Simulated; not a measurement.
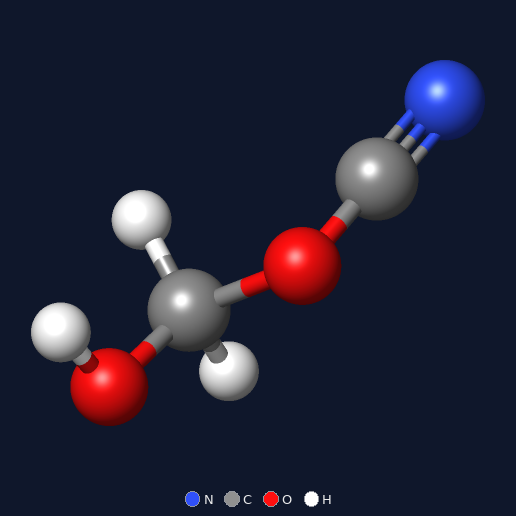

The picture comes from a calculation with the program.

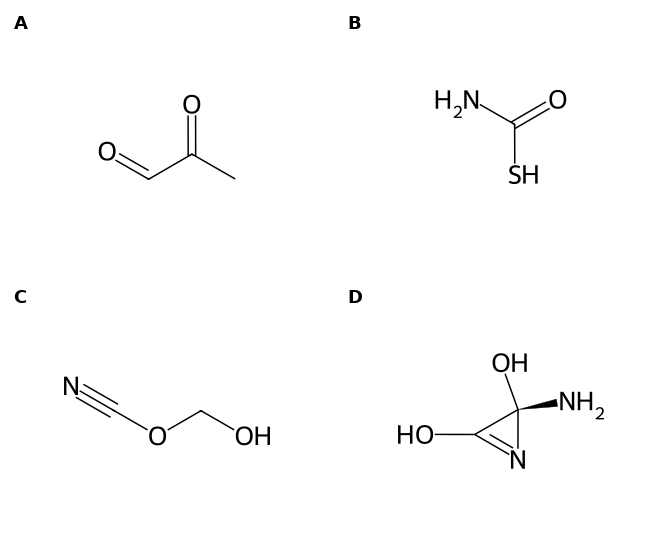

> The first picture shows one of the molecules drawn in the second. Which?

C, `N#COCO`.

Cost: 4 timed runs behind this (inputs of 7 to 10 atoms) took 8.5 to 39 s of wall time each, on 2 to 4 threads of various AMD EPYC and Arm Neoverse processors. The hosts were shared with other jobs. The program was a development build.
